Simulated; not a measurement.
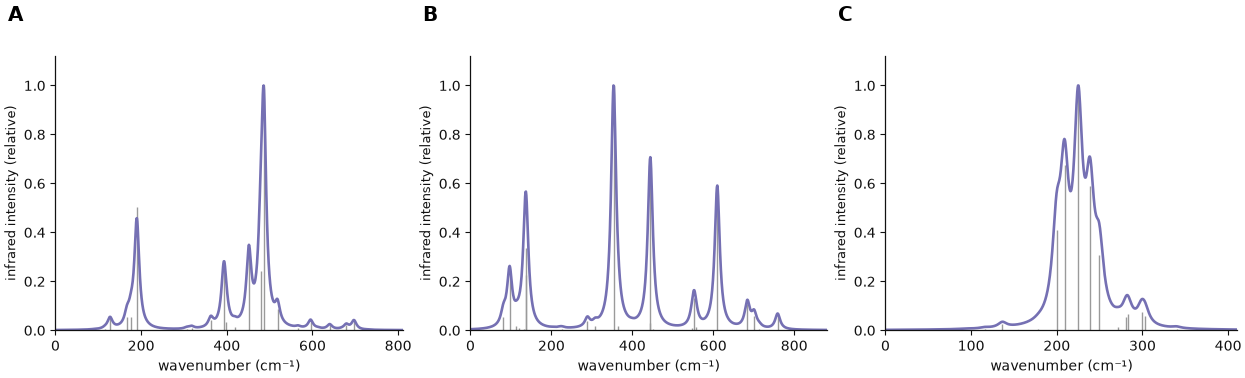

Each panel shows the infrared spectrum of the zone-centre phonons for one of these solids: CaCd₃F₈, Cmmm (No. 65), 13.1 Å³/atom; Sn₃GeO₈, Pmm2 (No. 25), 11.3 Å³/atom; Ti₃SnO₈, Pmm2 (No. 25), 11.1 Å³/atom.

Calculation: perturbation theory at the zone centre of a relaxed insulator, optical modes (intensities summed over a level), dielectric tensors and Born charges, a negative frequency is imaginary, spin-unpolarised plane waves. Level: PBEsol.

Q: Which panel belongs to which solid?

A: A is Ti₃SnO₈ (strongest line at 486.1, highest clear line at 518.4 cm⁻¹); B is Sn₃GeO₈ (strongest line at 353.8, highest clear line at 759.1 cm⁻¹); C is CaCd₃F₈ (strongest line at 225.0, highest clear line at 303.0 cm⁻¹).

For CaCd₃F₈, limits of the calculation: empty bands loosely converged; reference bands not vouched for.

For Sn₃GeO₈, limits of the calculation: empty bands loosely converged; field response not settled on the k mesh; reference bands not vouched for.

For Ti₃SnO₈, limits of the calculation: empty bands loosely converged; reference bands not vouched for.

Run times: 3 timed runs behind this (PBEsol phonon) took 61 s to 1.7 min of wall time each, on one NVIDIA H100 GPU, with 2 threads of AMD EPYC 7R13 (Zen 3). The hosts were shared with other jobs. The program was a development build.
